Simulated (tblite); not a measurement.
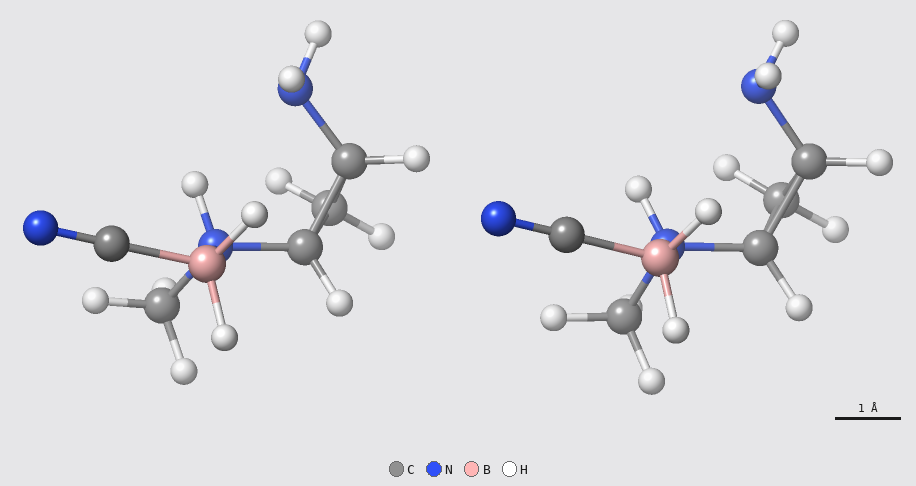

Two geometries of C5H12BN3, drawn at one scale. One is the start of a relaxation, the other its converged end. Style: ball-and-stick. Shown from a free direction.

These are results of tblite 0.8.0, GFN2-xTB geometry optimisation, gas phase, not measurements. 

Which of the two is the end point?

The left one is the relaxed one. An H atom moves most after the best rigid fit: 0.33 Å. Largest moves by element: H 0.33 Å, N 0.20 Å, C 0.18 Å, B 0.18 Å. Among the contacts that change: B–N 1.553 → 1.641 Å, C–H 1.125 → 1.082 Å, C–N 1.486 → 1.444 Å, C–C 1.544 → 1.504 Å. Among the angles between lasting bonds that change: H–C–H 122.0° → 114.3°, N–C–H 119.3° → 113.0°, C–N–H 111.8° → 105.7°. Over 79 geometry steps the energy falls by 0.579 eV.

The GFN2-xTB geometry optimisation behind this (21 atoms in its input) took 0.6 s (wall time) on one thread of Arm Neoverse V1, with a peak memory of 0.18 GiB. The host was shared, so the time is rough.
